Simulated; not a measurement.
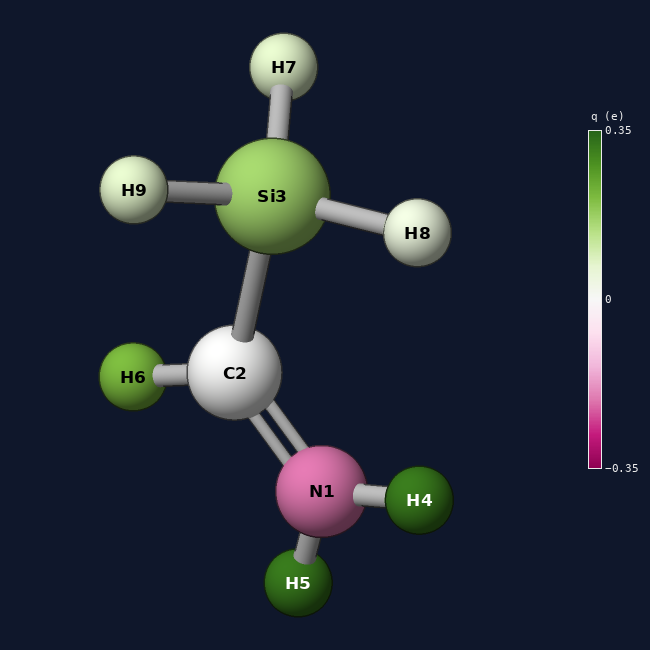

Atoms are coloured by their Mulliken charges. State: charge +1, singlet. Computed geometry: PBE0-D4/def2-TZVP optimisation. No frequency run is at hand to confirm it as a minimum. Level of theory: RKS PBE0-D4/def2-TZVP.

Which atom carries the highest charge (most positive or least negative)?

H5 (0.32 e).

And the lowest?

N1 (−0.21 e).

Give the Mulliken charges atom by atom.

```csv
atom,value (e)
N1,−0.21
C2,0.00
Si3,0.16
H4,0.31
H5,0.32
H6,0.21
H7,0.07
H8,0.05
H9,0.07
```

Mulliken values depend strongly on the basis set and can even reverse the polarity of a bond.

The PBE0-D4/def2-TZVP relaxation behind this (9 atoms in its input) needed 14 s of wall time on 2 threads of Arm Neoverse V2. The host was shared, so the time is rough. The program was a development build.
